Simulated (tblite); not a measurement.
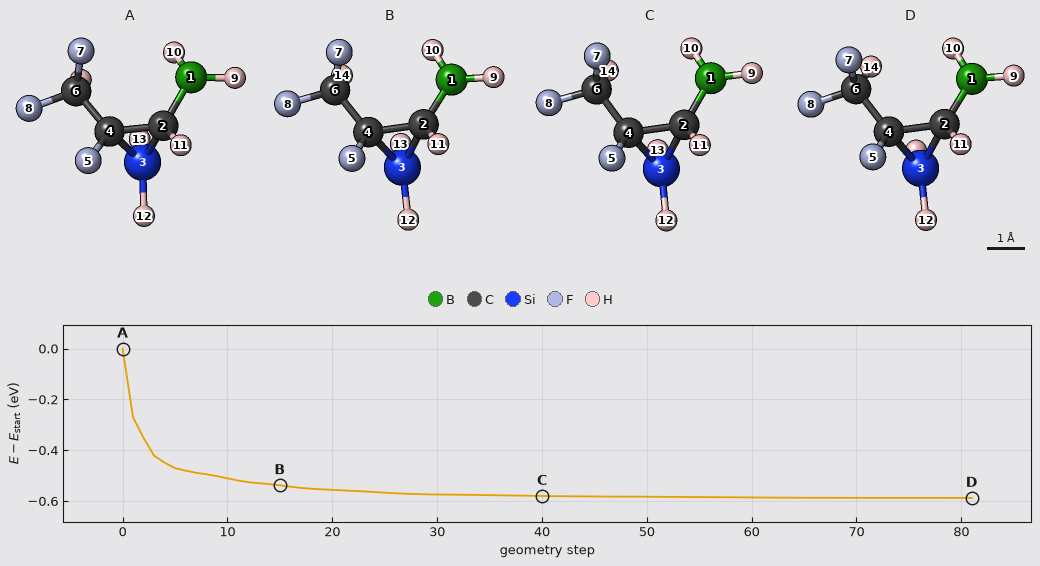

Frames of a relaxation of C₃H₆BF₃Si, marked on the history of the run. The picture is a ball-and-stick view, seen face on.

Computed with GFN2-xTB geometry optimisation, gas phase (tblite). 

> What happens along the run?

The atom that moves furthest after the best rigid fit is H14 (0.56 Å). Largest moves by element: H 0.56 Å, F 0.51 Å, B 0.19 Å, Si 0.18 Å, C 0.14 Å. Near-neighbour distances that change, for instance: C2–Si3 1.849 → 1.931 Å, B1–C2 1.589 → 1.526 Å, C2–C4 1.480 → 1.535 Å, Si3–C4 1.843 → 1.893 Å. Bond angles that change, for instance: Si3–C4–C6 115.2° → 123.0°, Si3–C2–H11 118.3° → 110.7°, H9–B1–H10 113.2° → 119.5°. Among other motions, torsion angles change about C4–C6 by about 30°. Over 81 geometry steps the energy falls by 0.587 eV. Cost: 0.83 s on 1 thread of Arm Neoverse N1, with other jobs on the host. From step 0 to 15: H atoms move most (0.16 Å), energy −0.538 eV. From step 15 to 40: H14 moves most (0.23 Å), energy −0.042 eV. From step 40 to 81: F7 moves most (0.27 Å), energy −0.008 eV.

| step | E − E(0), eV |
| --- | --- |
| 0 | 0.0000 |
| 1 | -0.2711 |
| 2 | -0.3512 |
| 3 | -0.4212 |
| 4 | -0.4484 |
| 5 | -0.4701 |
| 6 | -0.4799 |
| 7 | -0.4883 |
| 8 | -0.4943 |
| 9 | -0.5017 |
| 10 | -0.5101 |
| 14 | -0.5329 |
| 17 | -0.5481 |
| 21 | -0.5577 |
| 25 | -0.5669 |
| 29 | -0.5733 |
| 32 | -0.5748 |
| 36 | -0.5773 |
| 40 | -0.5798 |
| 44 | -0.5814 |
| 47 | -0.5821 |
| 51 | -0.5829 |
| 55 | -0.5839 |
| 59 | -0.5852 |
| 62 | -0.5861 |
| 66 | -0.5868 |
| 70 | -0.5870 |
| 74 | -0.5871 |
| 77 | -0.5873 |
| 81 | -0.5875 |
